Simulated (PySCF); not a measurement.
C$_{3}$H$_{10}$OSi$_{2}$ (SMILES O=CCC[SiH2][SiH3])

Input

```
{"job": {"kind": "nmr", "xc": "PBE0", "basis": "pcSseg-1"}, "charge": 0, "multiplicity": 1}
O     -0.856287     1.430364    -0.357644
C     -1.818372     0.722605    -0.232042
C     -1.760601    -0.745735     0.016761
C     -0.378792    -1.193138     0.469414
Si     1.032965    -0.497498    -0.633978
Si     2.120471     1.311735     0.289687
H     -2.839621     1.140878    -0.318658
H     -2.544260    -1.022020     0.728769
H     -2.018104    -1.222676    -0.935788
H     -0.352170    -2.282078     0.483072
H     -0.227225    -0.864749     1.499039
H      0.474996    -0.326166    -1.984503
H      1.942286    -1.654240    -0.797846
H      3.534419     1.002676     0.547388
H      1.561777     1.713298     1.585791
H      2.120918     2.495687    -0.568423
```

Command:

```sh
OMP_NUM_THREADS=1 python probes_run.py task.json out
```

Geometry: GFN2-xTB.

The calculation used PBE0/pcSseg-1, SCF density, gas phase, non-relativistic in PySCF.

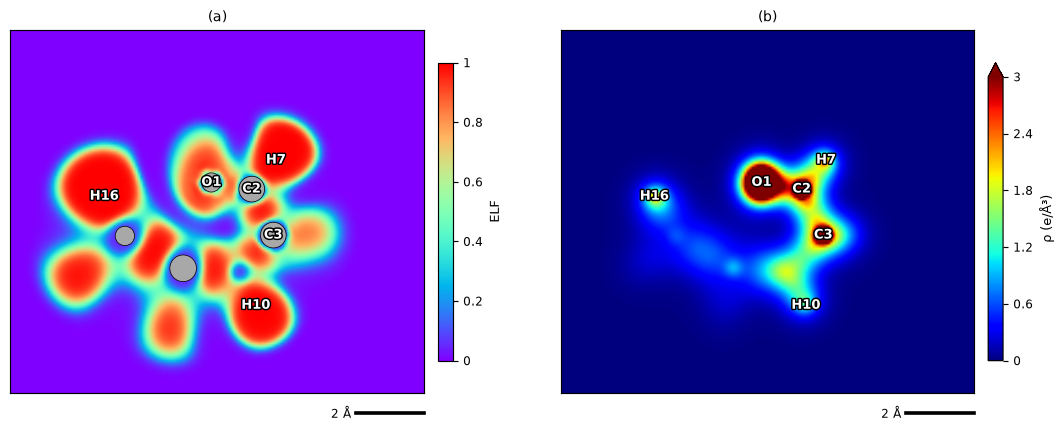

Figure 1. (a) ELF; (b) total electron density on the plane of atoms O1, C2 and C3. Grey discs cover the atomic cores in the ELF map.

Q: Read the bonding off the picture.

A:
- The section cuts through O, C and H sites.
- C–O (1.20 Å): ρ at the midpoint is about 3.4 e/Å³; the ELF peaks at about 0.85 between the atoms: a multiple bond.
- C–C (1.49 Å): the density is about 1.8 e/Å³ at the midpoint; the ELF peaks at about 0.95 between the atoms: localised, covalent bonding.
- C–H (1.11 Å): ρ at the midpoint is about 2 e/Å³; the ELF climbs to about 1 towards the hydrogen, as it does in any bond to H; an ordinary covalent bond to hydrogen.
- The ELF also peaks beside O1, away from the bonds: lone-pair regions.

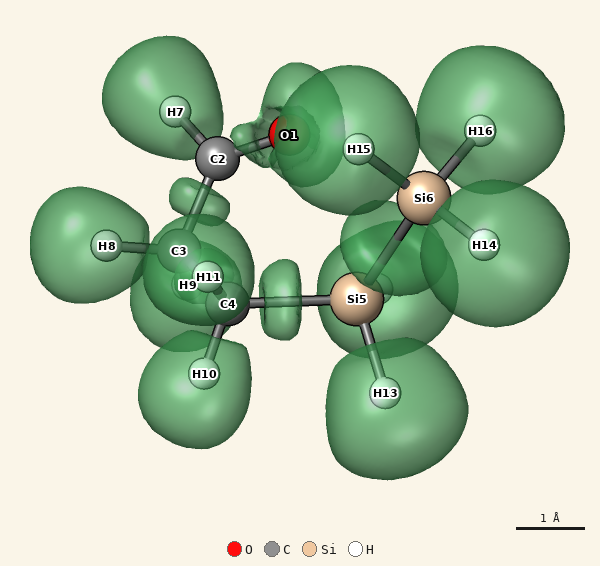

Figure 2. Isosurface of the electron localisation function at 0.8 (green), seen at a tilt. Only the valence region is drawn (cores and ρ < 0.01 e/Å³ removed).

Q: Where are the electrons localised?

A: The ELF exceeds this value in two regions between bonded C–C atoms (shared pairs), one region between bonded C–Si atoms (shared pairs), one region between bonded Si–Si atoms (shared pairs), ten regions around hydrogen nuclei and one region on O in which the atom's valence shell and bonds are merged.

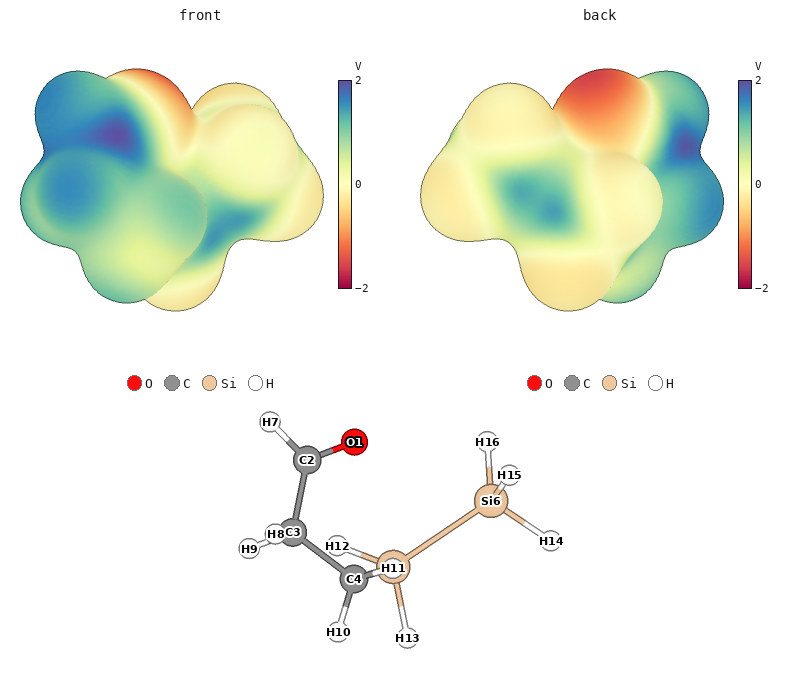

Figure 3. The molecular electrostatic potential painted on the density surface at 0.004 e/bohr³, seen from the front and from behind; red is negative and blue positive. The bare structure is drawn below in the same view.

Q: Where is the surface potential most negative and most positive?

A: The most negative region (about −1.5 V) lies over O1, the most positive (about +1.9 V) over the π face of C2. O1 is a likely acceptor of a hydrogen bond.

Q: How polar is the molecule by this calculation?

A: Its dipole moment is 3.61 D.

Cost: the PBE0/pcSseg-1 NMR shielding run behind this (16 atoms in its input) needed 50 s (wall time) on one thread of Arm Neoverse N1, with a peak memory of 0.75 GiB. The host was shared with other jobs, which can slow a run.
